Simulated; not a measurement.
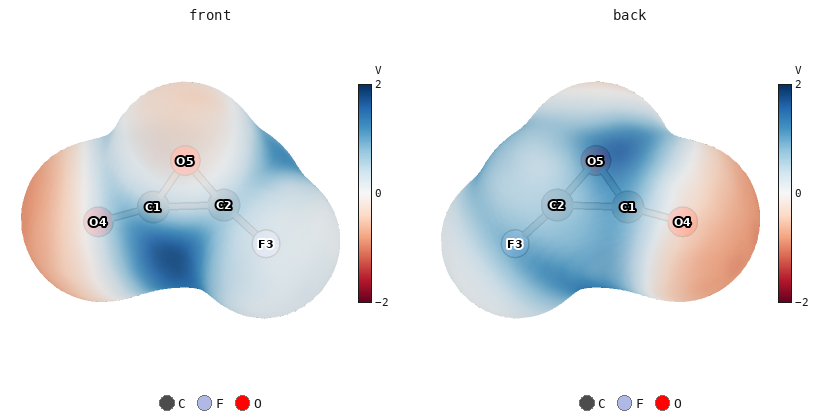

Figure 1: C2FO2 (SMILES O=C1O[C]1F) (doublet). The electrostatic potential painted on the density surface at 0.002 e/bohr³, seen at a tilt and from behind; red is negative and blue positive.

Geometry: r2SCAN-D4/def2-SVP.

The calculation used an electronic-structure code, the program, isolated molecule in a Gaussian basis; Kohn-Sham density functional theory, functional PBE0.

Input file:

```
crystal:
  periodic: [false, false, false]
  atoms:
    - symbol: C
      position_ang: [1.669492, -0.024997, 0.888144]
    - symbol: C
      position_ang: [2.085777, -1.368277, 0.641359]
    - symbol: F
      position_ang: [2.000880, -2.429125, 1.408755]
    - symbol: O
      position_ang: [1.002178, 0.937403, 1.013299]
    - symbol: O
      position_ang: [3.021128, -0.353881, 0.995650]
basis:
  gaussian:
    orbitals: def2-TZVPD
hamiltonian:
  xc: pbe0
magnetization:
  spin_polarized: true
  initial_magnetization: 1
output:
  forces: true
  orbitals: {seedname: orbitals}
```

Launched as:

```sh
dft run input.yaml --threads 1 --pin off --max-ram 2610MiB --events-out events.jsonl --progress --plain --runs-dir runs
```

Describe the electrostatic potential map.

The most negative region (about −0.9 V) lies over O4, the most positive (about +1.8 V) over the π face of C1.

The run behind this (5 atoms in its input) took 30 s of wall time on one thread of AMD EPYC (Zen 3). The host was shared with other jobs. The program was a development build.
